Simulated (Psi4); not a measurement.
## Property calculation, with input and output: SiH₂

- system: SiH₂, SMILES [SiH2]
- method: PBE0/def2-QZVPP, RKS (Psi4 1.11)

The geometry comes from this level: PBE0-D4/def2-TZVP.

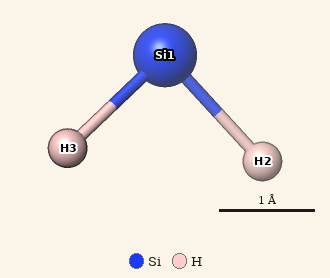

Fig. 1: The structure as given in the input (ball-and-stick view, seen at a tilt; atoms are numbered from 1 in the order of the input). Bond lengths as drawn: H–Si 1.53 Å.

Input file (input.dat):
```
memory 1600 mb

molecule {
  0 1
  Si    -0.491200     0.468600    -0.213600
  H      0.840300     0.578600     0.522500
  H     -0.349100    -1.047200    -0.308900
  symmetry c1
}

set puream true
set scf_type pk
set dft_radial_points 99
set dft_spherical_points 590

e, wfn = energy("pbe0/def2-QZVPP", return_wfn=True)
oeprop(wfn, "DIPOLE", "QUADRUPOLE", "MULLIKEN_CHARGES", "LOWDIN_CHARGES")
print_variables()
```

Hardware: 1 thread of AMD EPYC (Zen 5), 16 GiB of memory available, shared host.

Command:
```bash
psi4 -n 1 input.dat output.dat
```

The program's output:
```
Psi4 1.11 release

   => Loading Basis Set <=

    Name: DEF2-QZVPP
    Role: ORBITAL
    Keyword: BASIS

         ---------------------------------------------------------
                                   SCF
                              RKS Reference
                        1 Threads,   1525 MiB Core
         ---------------------------------------------------------

  ==> Geometry <==

    Molecular point group: c1
    Full point group: Cs

    Geometry (in Angstrom), charge = 0, multiplicity = 1:

       Center              X                  Y                   Z               Mass
    ------------   -----------------  -----------------  -----------------  -----------------
         SI          -0.053788723294     0.047473989026    -0.000000000000    27.976926534650
         H            1.467596978103     0.158022655166     0.000000000000     1.007825032230
         H            0.025562163477    -1.475886630383    -0.000000000000     1.007825032230

  Running in c1 symmetry.

  Rotational constants: A =      7.86762  B =      7.04414  C =      3.71657 [cm^-1]
  Rotational constants: A = 235865.19038  B = 211177.93898  C = 111419.95372 [MHz]
  Nuclear repulsion =    9.956246036569164

  Charge       = 0
  Multiplicity = 1
  Electrons    = 16
  Nalpha       = 8
  Nbeta        = 8

  ==> Algorithm <==

  SCF Algorithm Type is PK.
  DIIS enabled.
  MOM disabled.
  Fractional occupation disabled.
  Guess Type is SAD.
  Energy threshold   = 1.00e-06
  Density threshold  = 1.00e-06
  Integral threshold = 1.00e-12

  ==> Primary Basis <==

  Basis Set: DEF2-QZVPP
    Blend: DEF2-QZVPP
    Number of shells: 42
    Number of basis functions: 130
    Number of Cartesian functions: 156
    Spherical Harmonics?: true
    Max angular momentum: 4

  ==> DFT Potential <==

   => LibXC <=

    Version 7.1.2

   => Composite Functional: PBE0 <=

    PBE0 Hyb-GGA Exchange-Correlation Functional

    Deriv               =              1
    GGA                 =           TRUE
    Meta                =          FALSE

    Exchange Hybrid     =           TRUE
    MP2 Hybrid          =          FALSE

   => Exchange Functionals <=

    0.7500   Perdew, Burke & Ernzerhof

   => Exact (HF) Exchange <=

    0.2500               HF

   => Correlation Functionals <=

    1.0000   Perdew, Burke & Ernzerhof

   => LibXC Density Thresholds  <==

    XC_HYB_GGA_XC_PBEH:  1.00E-15

   => Molecular Quadrature <=

    Radial Scheme          =       TREUTLER
    Pruning Scheme         =           NONE
    Nuclear Scheme         =       TREUTLER

    Blocking Scheme        =         OCTREE
    BS radius alpha        =              1
    Pruning alpha          =              1
    Radial Points          =             99
    Spherical Points       =            590
    Total Points           =         169276
    Total Blocks           =           1316
    Max Points             =            255
    Max Functions          =            130
    Weights Tolerance      =       1.00E-15

  ==> Integral Setup <==

  Using in-core PK algorithm.
   Calculation information:
      Number of atoms:                   3
      Number of AO shells:              42
      Number of primitives:             67
      Number of atomic orbitals:       156
      Number of basis functions:       130

      Integral cutoff                 1.00e-12
      Number of threads:                 1

  Performing in-core PK
  Using 72513740 doubles for integral storage.
  We computed 407772 shell quartets total.
  Whereas there are 408156 unique shell quartets.

  ==> DiskJK: Disk-Based J/K Matrices <==

    J tasked:                  Yes
    K tasked:                  Yes
    wK tasked:                  No
    Memory [MiB]:             1029
    Schwarz Cutoff:          1E-12

  Cached 16.7% of DFT collocation blocks in 0.090 [GiB].

  Minimum eigenvalue in the overlap matrix is 3.6886030390E-04.
  Reciprocal condition number of the overlap matrix is 6.0779026876E-05.
    Using symmetric orthogonalization.

  ==> Pre-Iterations <==

  SCF Guess: Superposition of Atomic Densities via on-the-fly atomic UHF (no occupation information).

   -------------------------
    Irrep   Nso     Nmo
   -------------------------
     A        130     130
   -------------------------
    Total     130     130
   -------------------------

  ==> Iterations <==

                        Total Energy        Delta E     RMS |[F,P]|

   @RKS iter SAD:  -290.09093237228785   -2.90091e+02   0.00000e+00
   @RKS iter   1:  -290.46974943331361   -3.78817e-01   2.28701e-03 DIIS/ADIIS
   @RKS iter   2:  -290.49036851547868   -2.06191e-02   1.28076e-03 DIIS/ADIIS
   @RKS iter   3:  -290.49609927409159   -5.73076e-03   4.95882e-05 DIIS
   @RKS iter   4:  -290.49611859334152   -1.93192e-05   1.33028e-05 DIIS
   @RKS iter   5:  -290.49612062867902   -2.03534e-06   2.99092e-06 DIIS
   @RKS iter   6:  -290.49612072633596   -9.76569e-08   2.52370e-07 DIIS
  Energy and wave function converged.

  ==> Post-Iterations <==

   Electrons on quadrature grid:
      Ntotal   =   15.9999999232 ; deviation = -7.677e-08

    Orbital Energies [Eh]
    ---------------------

    Doubly Occupied:

       1A    -66.270713     2A     -5.349941     3A     -3.689213
       4A     -3.680518     5A     -3.678043     6A     -0.521799
       7A     -0.338610     8A     -0.253131

    Virtual:

       9A     -0.114707    10A      0.024440    11A      0.048851
      12A      0.096153    13A      0.108687    14A      0.122937
      15A      0.128287    16A      0.143990    17A      0.147855
      18A      0.150312    19A      0.219180    20A      0.268443
      21A      0.322874    22A      0.348908    23A      0.539256
      24A      0.552350    25A      0.560806    26A      0.573754
      27A      0.576703    28A      0.588678    29A      0.597608
      30A      0.607729    31A      0.622925    32A      0.640490
      33A      0.656625    34A      0.689487    35A      0.702320
      36A      0.759207    37A      0.819387    38A      0.863075
      39A      0.895897    40A      0.913677    41A      0.977438
      42A      0.994762    43A      1.108297    44A      1.199381
      45A      1.243325    46A      1.281748    47A      1.646737
      48A      1.652367    49A      1.687740    50A      1.718935
      51A      1.786429    52A      1.787944    53A      1.804841
      54A      1.832560    55A      1.838965    56A      1.839643
      57A      1.877870    58A      1.908334    59A      2.027994
      60A      2.044607    61A      2.070092    62A      2.122077
      63A      2.132226    64A      2.177338    65A      2.190937
      66A      2.200918    67A      2.324253    68A      2.355314
      69A      2.382174    70A      2.470371    71A      2.500480
      72A      2.545398    73A      2.586487    74A      2.590929
      75A      2.646074    76A      2.664926    77A      2.748665
      78A      2.754234    79A      3.200163    80A      3.222638
      81A      3.223877    82A      3.266620    83A      3.315663
      84A      3.344968    85A      3.528810    86A      3.593044
      87A      4.385557    88A      5.392122    89A      5.460398
      90A      5.463092    91A      5.513466    92A      5.542390
      93A      5.802663    94A      5.822088    95A      5.828385
      96A      5.863449    97A      5.936654    98A      6.008637
      99A      6.020144   100A      6.043060   101A      6.204080
     102A      6.232707   103A      6.426808   104A      6.508193
     105A      6.570486   106A      6.623467   107A      6.848146
     108A      6.859140   109A      7.772199   110A      7.776478
     111A      7.780520   112A      7.871190   113A      7.963045
     114A      8.056091   115A      8.088378   116A      8.116726
     117A      8.531530   118A      8.537041   119A      8.560004
     120A      8.705629   121A      8.753143   122A      8.790902
     123A      9.053232   124A      9.253642   125A     11.145036
     126A     11.938897   127A     11.994398   128A     16.180888
     129A     57.634541   130A    315.565421

    Final Occupation by Irrep:
              A
    DOCC [     8 ]
    NA   [     8 ]
    NB   [     8 ]

  @RKS Final Energy:  -290.49612072633596

   => Energetics <=

    Nuclear Repulsion Energy =              9.9562460365691638
    One-Electron Energy =                -421.8634372849062402
    Two-Electron Energy =                 137.6087772367588116
    DFT Exchange-Correlation Energy =     -16.1977067147577145
    Empirical Dispersion Energy =           0.0000000000000000
    VV10 Nonlocal Energy =                  0.0000000000000000
    Total Energy =                       -290.4961207263360166

Computation Completed

Properties will be evaluated at   0.000000,   0.000000,   0.000000 [a0]

Properties computed using the SCF density matrix

 Multipole Moments:

 ------------------------------------------------------------------------------------
     Multipole            Electronic (a.u.)      Nuclear  (a.u.)        Total (a.u.)
 ------------------------------------------------------------------------------------

 L = 1.  Multiply by 2.5417464519 to convert [e a0] to [Debye]
 Dipole X            :         -1.3481403            1.3986185            0.0504782
 Dipole Y            :          1.1898971           -1.2344223           -0.0445251
 Dipole Z            :         -0.0000000            0.0000000           -0.0000000
 Magnitude           :                                                    0.0673093

 ------------------------------------------------------------------------------------

	total time  =          6 seconds =       0.10 minutes

Properties will be evaluated at   0.000000,   0.000000,   0.000000 [a0]
OEProp: No title given, name of density matrix used for the following properties is 'SCF density'

 Multipole Moments:

 ------------------------------------------------------------------------------------
     Multipole            Electronic (a.u.)      Nuclear  (a.u.)        Total (a.u.)
 ------------------------------------------------------------------------------------

 L = 1.  Multiply by 2.5417464519 to convert [e a0] to [Debye]
 Dipole X            :         -1.3481403            1.3986185            0.0504782
 Dipole Y            :          1.1898971           -1.2344223           -0.0445251
 Dipole Z            :         -0.0000000            0.0000000           -0.0000000
 Magnitude           :                                                    0.0673093

 L = 2.  Multiply by 1.3450342976 to convert [e a0^2] to [Debye ang]
 Quadrupole XX       :        -20.6302433            7.8384855          -12.7917578
 Quadrupole XY       :          0.1534590            0.5657881            0.7192471
 Quadrupole XZ       :          0.0000000            0.0000000            0.0000000
 Quadrupole YY       :        -20.5921577            7.9804922          -12.6116655
 Quadrupole YZ       :         -0.0000000            0.0000000           -0.0000000
 Quadrupole ZZ       :         -9.1970512            0.0000000           -9.1970512
 Traceless XX        :         -3.8237592            2.5654929           -1.2582663
 Traceless YY        :         -3.7856737            2.7074996           -1.0781740
 Traceless ZZ        :          7.6094329           -5.2729926            2.3364403

 ------------------------------------------------------------------------------------
  Mulliken Charges: (a.u.)
   Center  Symbol    Alpha    Beta     Spin     Total
       1    SI     6.91195  6.91195  0.00000  0.17610
       2     H     0.54402  0.54402  0.00000 -0.08805
       3     H     0.54403  0.54403  0.00000 -0.08805

   Total alpha =  8.00000, Total beta =  8.00000, Total charge = -0.00000

  Lowdin Charges: (a.u.)
   Center  Symbol    Alpha    Beta     Spin     Total
       1    SI     6.82585  6.82585  0.00000  0.34831
       2     H     0.58708  0.58708  0.00000 -0.17416
       3     H     0.58707  0.58707  0.00000 -0.17415

  Total alpha =  8.00000, Total beta =  8.00000, Total charge = -0.00000

  Variable Map:
  ----------------------------------------------------------------------------
  "CURRENT ENERGY"              =>    -290.496120726336
  "CURRENT REFERENCE ENERGY"    =>    -290.496120726336
  "DD SOLVATION ENERGY"         =>       0.000000000000
  "DFT FUNCTIONAL TOTAL ENERGY" =>    -290.496120726336
  "DFT TOTAL ENERGY"            =>    -290.496120726336
  "DFT VV10 ENERGY"             =>       0.000000000000
  "DFT XC ENERGY"               =>     -16.197706714758
  "GRID ELECTRONS ALPHA"        =>       7.999999961616
  "GRID ELECTRONS BETA"         =>       7.999999961616
  "GRID ELECTRONS TOTAL"        =>      15.999999923232
  "NUCLEAR REPULSION ENERGY"    =>       9.956246036569
  "ONE-ELECTRON ENERGY"         =>    -421.863437284906
  "PCM POLARIZATION ENERGY"     =>       0.000000000000
  "PE ENERGY"                   =>       0.000000000000
  "SCF ITERATION ENERGY"        =>    -290.496120726336
  "SCF ITERATIONS"              =>       6.000000000000
  "SCF TOTAL ENERGY"            =>    -290.496120726336
  "TWO-ELECTRON ENERGY"         =>     137.608777236759
  "XC GRID RADIAL POINTS"       =>      99.000000000000
  "XC GRID SPHERICAL POINTS"    =>     590.000000000000
  "XC GRID TOTAL POINTS"        =>  169276.000000000000

  Array Variable Map:
  ----------------------------------------------------------------------------
  "CURRENT DIPOLE"              =>       0.050478178910 ... -0.000000000000 1 by 3
  "DIPOLE"                      =>       0.050478178910 ... -0.000000000000 1 by 3
  "QUADRUPOLE"                  =>     -12.791757783019 ... -9.197051198221 1 by 6
  "SCF DIPOLE"                  =>       0.050478178910 ... -0.000000000000 1 by 3
  "SCF TOTAL ENERGIES"          =>    -290.090932372288 ... -290.496120726336 1 by 7

    Psi4 run time: 0:00:06.74
```

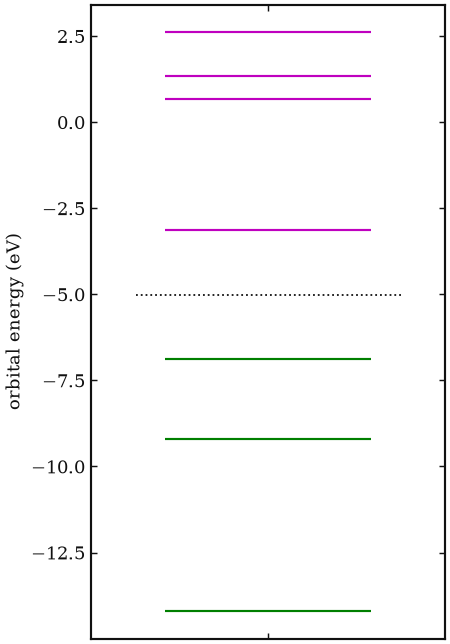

Fig. 2: Orbital energies near the frontier; the dotted line parts filled from empty levels, and levels within 0.02 eV of each other stand side by side. Highest filled −6.89 eV, lowest empty −3.12 eV, 3.77 eV apart.

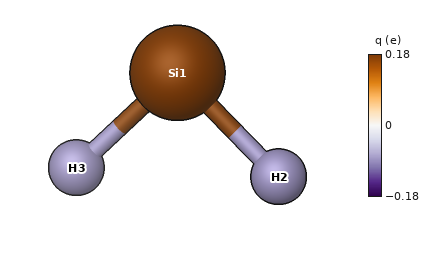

Fig. 3: Mulliken charges, as the colour of each atom (ball-and-stick view, seen at a tilt; atoms are numbered from 1 in the order of the input). By element: Si +0.18 and H −0.09 e.

Key numbers:

| quantity | value |
| --- | --- |
| outcome | converged |
| total energy | −290.496121 hartree |
| basis functions | 130 |
| HOMO | −6.89 eV |
| LUMO | −3.12 eV |
| dipole moment | 0.17 D |
| wall time | 7.5 s |
| peak memory | 0.92 GiB |
